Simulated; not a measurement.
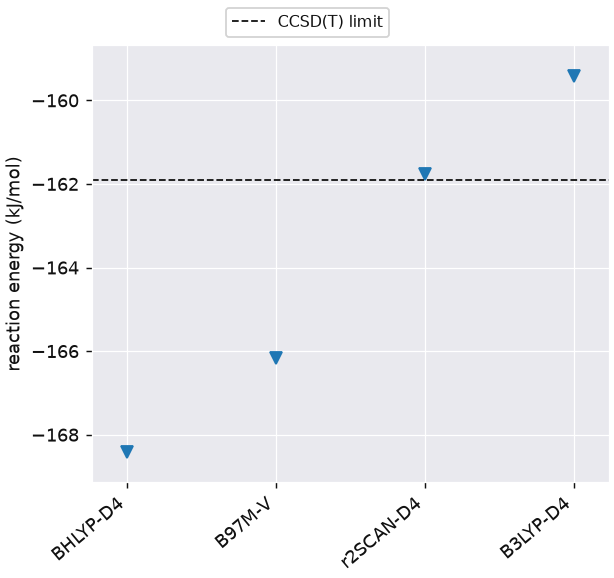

Electronic reaction energy of C₃H₁₀OSi (C[Si](C)(C)O) + C₂H₃Cl₃ (ClCC(Cl)Cl) → C₂H₇ClOSi (C[Si](C)(O)Cl) + C₃H₆Cl₂ (CC(Cl)CCl) (SMILES in brackets) at several levels (functionals in def2-TZVPP unless a basis is named), isolated molecules at PBE0-D4 triple-zeta geometries, minima by their frequencies, no zero-point or thermal terms. The line is frozen-core CCSD(T) at the basis limit (MP2 extrapolated from triple and quadruple zeta, plus CCSD(T) less MP2 in a smaller set).

Which level comes closest to the line (CCSD(T) limit), and which misses most?

Closest r2SCAN-D4 (−161.8 kJ/mol), against −161.9 kJ/mol; farthest BHLYP-D4 (−168.4 kJ/mol).

Give the values.

```csv
level,kJ/mol,less CCSD(T) limit
BHLYP-D4,−168.4,−6.5
B97M-V,−166.2,−4.3
r2SCAN-D4,−161.8,0.1
B3LYP-D4,−159.4,2.5
CCSD(T) limit,−161.9,0.0
```

Note: one conformer of each flexible molecule.
